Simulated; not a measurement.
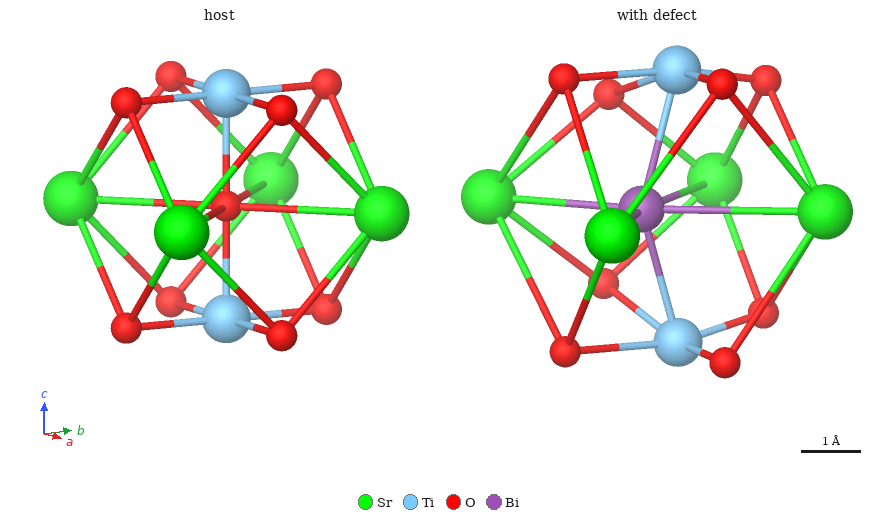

Left: perfect SrTiO$_{3}$. Right: the same region with one point defect, after relaxing the atoms in a supercell of 40 sites. The picture is a ball-and-stick view of the atoms within 3.3 Å of one point, seen from a free direction.

These are results of DFT, PBEsol, PAW, plane waves, not measurements. Set-up: plane-wave cutoff 420 eV; k-point mesh 1 × 1 × 1; mesh shifted by (0.25, 0.25, 0.25); collinear spin. Fermi-Dirac smearing of 0.01 eV. The axes drawn are those of the host's conventional cell.

> Which defect is it?

An oxygen atom is replaced by bismuth.

The charge state of the cell is 0.

> How does the lattice respond?

In the host the O atom has 2 Ti at 1.95 Å; the Bi atom ends with 2 Ti at 2.44 to 2.45 Å, 4 O at 2.68 to 2.81 Å, 2 Sr at 2.83 to 2.85 Å. Of the host's atoms, an oxygen atom moves furthest from its site, by 0.90 Å. The Bi atom itself moves 0.45 Å from where it was put. The cell's net moment is 1.00 μB.

Limits of the set-up: the periodic images lie only 7.8 Å apart, so the values are limited by the cell's size.

The PBEsol relaxation behind this (40 atoms in its input) needed 16 s on one NVIDIA GB200 GPU, with 8 threads of Arm Neoverse V2. Launch command: `dft run in.yaml --threads 8 --pin off --max-ram 118750MiB --runs-dir r --events-out ev --progress --plain --backend cuda --devices 0, --max-vram 170GiB`. The machine was shared with other jobs. The program was a development build.
